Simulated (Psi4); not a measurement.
**B2PLYP/aug-cc-pVDZ (density fitting for correlation) run of BeN2H4 (Be(NH2)2)**

What is the vertical electron affinity of BeN2H4 (Be(NH2)2) at B2PLYP/aug-cc-pVDZ (density fitting for correlation)? 

Program for the calculation: Psi4 1.11.

2 further runs of the same task are left out: 2 set aside as unsound or not needed.

### Step 1. The structure to begin with

BeN2H4: 7 atoms, total charge 0, spin state singlet. SMILES: `[NH2][Be][NH2]`. The shape comes from GFN2-xTB, which is rough for such elements, and wasn't checked as a minimum.

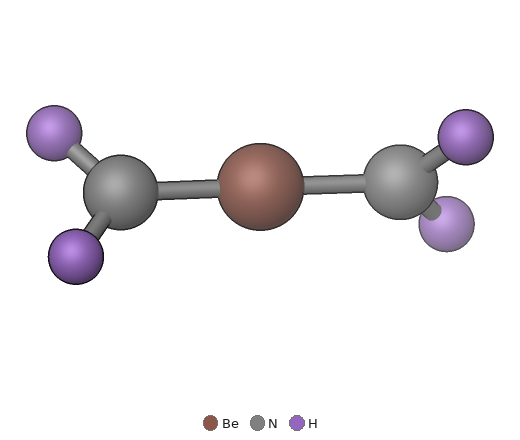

Viewed from a chosen angle; beryllium brown, nitrogen grey, hydrogen purple.

### Step 2. The energy at B2PLYP/aug-cc-pVDZ (density fitting for correlation)

The input, job.dat:

```
memory 1.6 GB

molecule mol {
  0 1
  Be     0.009720    -0.002900     0.000010
  N      0.002900    -0.014760     1.516170
  H      0.069230     0.782090     2.126100
  H     -0.077220    -0.818110     2.115580
  N      0.002560     0.013490    -1.516060
  H      0.796720    -0.049000    -2.129820
  H     -0.803910     0.089200    -2.111980
  symmetry c1
  no_reorient
  no_com
}

set globals {
  basis aug-cc-pVDZ
  reference rks
  puream true
  e_convergence 1e-09
  d_convergence 1e-08
  scf_type pk
  dft_radial_points 99
  dft_spherical_points 590
  num_frozen_docc 2
}

energy('b2plyp')
print_variables()
```

Command:

```
$ psi4 -n 1 job.dat job.out
```

job.out:

```text
[...]
  Running in c1 symmetry.
[...]
  Nuclear repulsion =   51.681835491176955
[...]
  Multiplicity = 1
[...]
  Nalpha       = 11
  Nbeta        = 11
[...]
    Number of basis functions: 105
[...]
   @RKS iter   1:  -125.98881748586626   -5.99793e-01   1.02379e-02 DIIS/ADIIS
[...]
   @RKS iter  10:  -126.49556868106239   -6.63647e-12   2.89562e-09 DIIS
[...]
    Orbital Energies [Eh]
    ---------------------
    Doubly Occupied:
       1A    -14.802166     2A    -14.802158     3A     -4.255792
       4A     -0.933842     5A     -0.933253     6A     -0.524965
       7A     -0.524904     8A     -0.476015     9A     -0.470542
      10A     -0.306562    11A     -0.306388
[...]
  @RKS Final Energy:  -126.49556868106239
   => Energetics <=
    Nuclear Repulsion Energy =             51.6818354911769546
    One-Electron Energy =                -273.3831368697034918
    Two-Electron Energy =                 103.9578431700777514
    DFT Exchange-Correlation Energy =      -8.7521104726136230
    Empirical Dispersion Energy =           0.0000000000000000
    VV10 Nonlocal Energy =                  0.0000000000000000
    Total Energy =                       -126.4955686810623945
[...]
 Multipole Moments:
 ------------------------------------------------------------------------------------
     Multipole            Electronic (a.u.)      Nuclear  (a.u.)        Total (a.u.)
 ------------------------------------------------------------------------------------
 L = 1.  Multiply by 2.5417464519 to convert [e a0] to [Debye]
 Dipole X            :         -0.1189334            0.1170118           -0.0019216
 Dipole Y            :          0.0305389           -0.0308214           -0.0002825
 Dipole Z            :         -0.0015165            0.0013039           -0.0002126
 Magnitude           :                                                    0.0019538
[...]
```

It took 21 s on 1 thread of Intel Xeon Platinum 8488C (Sapphire Rapids), shared host; peak memory 0.68 GiB.

### Step 3. The doublet anion at the same level

The input, job.json:

```json
{
 "schema_name": "qcschema_input",
 "schema_version": 1,
 "molecule": {
  "schema_name": "qcschema_molecule",
  "schema_version": 2,
  "symbols": ["Be", "N", "H", "H", "N", "H", "H"],
  "geometry": [0.01836814, -0.00548021, 1.89e-05, 0.00548021, -0.02789236, 2.86514606, 0.13082574, 1.4779359, 4.01774671, -0.14592465, -1.54600384, 3.99786679, 0.0048377, 0.02549241, -2.86493819, 1.5055826, -0.09259658, -4.02477649, -1.51916973, 0.16856357, -3.99106378],
  "molecular_charge": -1,
  "molecular_multiplicity": 2,
  "fix_symmetry": "c1"
 },
 "driver": "energy",
 "model": {
  "method": "b2plyp",
  "basis": "aug-cc-pVDZ"
 },
 "keywords": {
  "reference": "uks",
  "puream": true,
  "e_convergence": 1e-09,
  "d_convergence": 1e-08,
  "scf_type": "pk",
  "dft_radial_points": 99,
  "dft_spherical_points": 590,
  "num_frozen_docc": 2,
  "maxiter": 200
 }
}
```

Command:

```
$ psi4 --qcschema job.json -n 1 --memory 1600MB
```

stdout:

```text
[...]
  Running in c1 symmetry.
[...]
  Nuclear repulsion =   51.681835528629549
[...]
  Multiplicity = 2
[...]
  Nalpha       = 12
  Nbeta        = 11
[...]
    Number of basis functions: 105
[...]
   @UKS iter   1:  -125.78653314187487   -3.97508e-01   1.11069e-02 ADIIS/DIIS
[...]
   @UKS iter  17:  -126.47432878452057   -9.70601e-11   5.47349e-09 DIIS
[...]
   @S^2 Observed:                7.501751869E-01
[...]
    Orbital Energies [Eh]
    ---------------------
    Alpha Occupied:
       1A    -14.669297     2A    -14.669246     3A     -4.121007
       4A     -0.801994     5A     -0.801374     6A     -0.392389
       7A     -0.392270     8A     -0.342832     9A     -0.337579
      10A     -0.173234    11A     -0.173052    12A      0.042187
    Alpha Virtual:
      13A      0.082566    14A      0.087053    15A      0.087088
      16A      0.135918    17A      0.142073    18A      0.142132
      19A      0.144353    20A      0.207884    21A      0.228300
      22A      0.228521    23A      0.243957    24A      0.244170
      25A      0.247768    26A      0.270739    27A      0.290856
[...]
  @UKS Final Energy:  -126.47432878452057
   => Energetics <=
    Nuclear Repulsion Energy =             51.6818355286295485
    One-Electron Energy =                -276.2899599490394849
    Two-Electron Energy =                 106.9207018451703846
    DFT Exchange-Correlation Energy =      -8.7869062092810335
    Empirical Dispersion Energy =           0.0000000000000000
    VV10 Nonlocal Energy =                  0.0000000000000000
    Total Energy =                       -126.4743287845205657
[...]
 Multipole Moments:
 ------------------------------------------------------------------------------------
     Multipole            Electronic (a.u.)      Nuclear  (a.u.)        Total (a.u.)
 ------------------------------------------------------------------------------------
 L = 1.  Multiply by 2.5417464519 to convert [e a0] to [Debye]
 Dipole X            :          0.0508986           -0.0336447            0.0172539
 Dipole Y            :         -0.0057125            0.0093923            0.0036797
 Dipole Z            :          0.0101258           -0.0002249            0.0099009
 Magnitude           :                                                    0.0202303
[...]
```

The result, in JSON:

```text
{
 "driver": "energy",
 "model": {
  "method": "b2plyp",
  "basis": "aug-cc-pVDZ"
 },
 "success": true,
 "return_result": -126.61576373371626,
 "properties": {
  "calcinfo_nbasis": 105,
  "calcinfo_nmo": 105,
  "calcinfo_nalpha": 12,
  "calcinfo_nbeta": 11,
  "calcinfo_natom": 7,
  "nuclear_repulsion_energy": 51.68183552862955,
  "return_energy": -126.61576373371626,
  "scf_one_electron_energy": -276.2899599490395,
  "scf_two_electron_energy": 106.92070184517038,
  "scf_xc_energy": -8.786906209281033,
  "scf_dipole_moment": [0.01725391759462598, 0.0036797458965399377, 0.009900907026295425],
  "scf_total_energy": -126.47432878452057,
  "scf_iterations": 17
 }
}
```

Wall time 43 s (1 thread of Intel Xeon Platinum 8488C (Sapphire Rapids), shared host); peak memory 0.68 GiB.

### Step 4. Summary of results

At B2PLYP/aug-cc-pVDZ (density fitting for correlation), 2 core orbitals frozen:

```
                                                               quantity          value
                                           singlet BeN2H4: total energy  -126.63349 Eh
                      singlet BeN2H4: HOMO energy (SCF part's orbitals)       -8.34 eV
                      singlet BeN2H4: LUMO energy (SCF part's orbitals)        0.06 eV
                    singlet BeN2H4: HOMO–LUMO gap (SCF part's orbitals)        8.40 eV
                                            doublet anion: total energy  -126.61576 Eh
doublet anion: HOMO energy (SCF part's orbitals) (highest over α and β)        1.15 eV
 doublet anion: LUMO energy (SCF part's orbitals) (lowest over α and β)        2.25 eV
                                                    doublet anion: ⟨S²⟩          0.750
                      vertical electron affinity (to the doublet anion)      -0.482 eV
```

**Reading.** The anion lies 0.48 eV (11.1 kcal/mol) above the neutral: the electron isn't bound at this level, and such a value depends on the basis. The HOMO (doublet anion) lies at positive energy, 1.15 eV; only total energies tell whether the electron is bound.
